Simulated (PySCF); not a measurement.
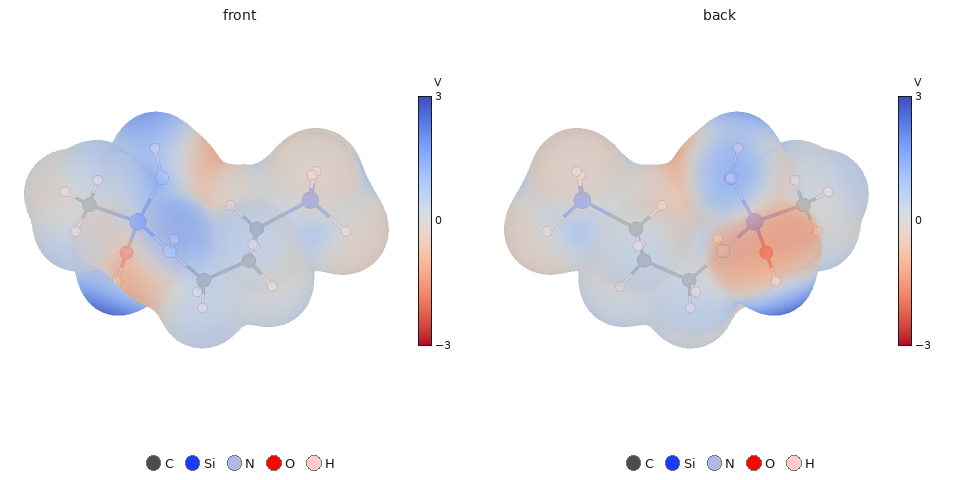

C$_{4}$H$_{16}$N$_{2}$OSi$_{2}$. The molecular electrostatic potential painted on the density surface at 0.002 e/bohr³, seen from the front and from behind; red is negative and blue positive.

Geometry: GFN2-xTB.

These are results of PySCF 2.14.0, PBE0/pcSseg-1, SCF density, gas phase, non-relativistic, not measurements.

```xyz
25

C     3.2380    0.2156    1.3615
Si    1.8648   -0.1181    0.0939
N     1.3755   -1.7834    0.1107
O     2.3268    0.0822   -1.4635
N     0.6424    1.0493    0.4391
C    -0.4239    1.4542   -0.4470
C    -1.7561    0.7394   -0.1903
C    -1.7331   -0.7176   -0.6370
Si   -3.3135   -1.6616   -0.1852
H     2.9376   -0.0967    2.3558
H     4.1369   -0.3353    1.1055
H     3.4985    1.2669    1.4143
H     1.5151   -2.3045   -0.7400
H     1.6277   -2.3501    0.9031
H     2.5109    0.9664   -1.7673
H     0.3838    1.1876    1.4036
H    -0.0998    1.2575   -1.4703
H    -0.5762    2.5373   -0.3357
H    -2.5456    1.2763   -0.7218
H    -1.9788    0.7978    0.8786
H    -1.5745   -0.7490   -1.7173
H    -0.8664   -1.2059   -0.1890
H    -4.4867   -1.0091   -0.7781
H    -3.4863   -1.6832    1.2710
H    -3.2281   -3.0356   -0.6854
```

Q: Where is the surface potential most negative and most positive?

A: The most negative region (about −1.4 V, or −32 kcal/mol for a unit charge) lies over O4, the most positive (about +2.2 V, or +51 kcal/mol for a unit charge) over H15. O4 is a likely acceptor of a hydrogen bond.

Q: How polar is the molecule by this calculation?

A: Its dipole moment is 1.73 D.

Timing: the PBE0/pcSseg-1 NMR shielding run behind this (25 atoms in its input) took 3.5 min (wall time) on one thread of Intel Xeon at 2.5 GHz, with a peak memory of 1.1 GiB. The host was shared with other jobs, which can slow a run.
